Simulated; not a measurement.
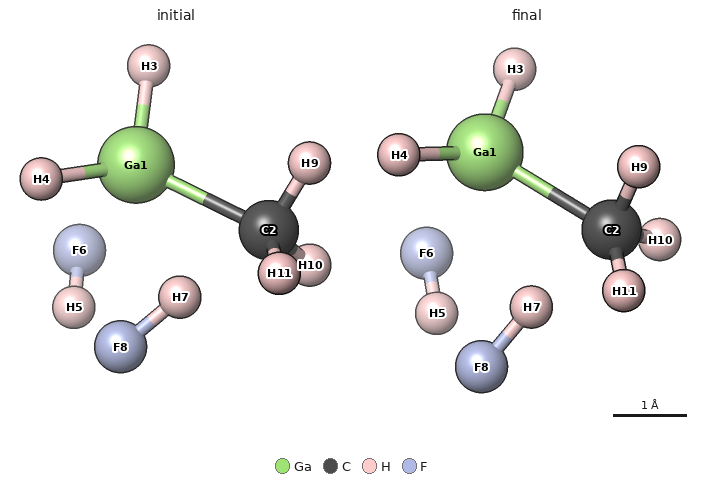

The structure of CH7F2Ga before (left) and after (right) a constrained relaxation, at one scale.

The picture is a ball-and-stick view, seen at a tilt.

The reaction that was planned forms Ga1–F6, H5–F8, C2–H7 and breaks Ga1–C2, H5–F6, H7–F8 (atoms numbered from 1 in input order).

Computed with RKS PBE0-D4/def2-SVP. Settings: held fixed: the distance between atoms 1 (Ga) and 6 (F), the distance between atoms 5 (H) and 8 (F), the distance between atoms 2 (C) and 7 (H), the distance between atoms 1 (Ga) and 2 (C), the distance between atoms 5 (H) and 6 (F), the distance between atoms 7 (H) and 8 (F), counting from 1; force threshold 0.04 eV/Å; at most 150 steps.

### Summarise the run.

The largest move after the best rigid fit is that of H9, 0.44 Å. By element the largest moves are H 0.44 Å, F 0.31 Å, Ga 0.18 Å, C 0.12 Å. Some distances before and after: Ga1–F8 2.524 → 2.963 Å, Ga1–H7 1.971 → 2.269 Å, C2–H11 1.100 → 1.107 Å, Ga1–H3 1.555 → 1.562 Å. Among the angles between lasting bonds that change: H3–Ga1–H4 116.9° → 128.7°, Ga1–C2–H11 124.6° → 132.1°, Ga1–C2–H9 97.7° → 91.1°. Among other motions, groups turn about Ga1–C2 by about 30°. The energy falls by 0.360 eV in 6 geometry steps. Largest force component left free by the constraints: 0.53 eV/Å at the start, 0.038 eV/Å at the end.

The PBE0-D4/def2-SVP run behind this (11 atoms in its input) needed 8 s on 8 threads of Arm Neoverse V2. The command was `dft run in.yaml --threads 8 --pin off --events-out ev --progress --plain --max-ram 19148MiB`. The host was shared, and the program was a development build.
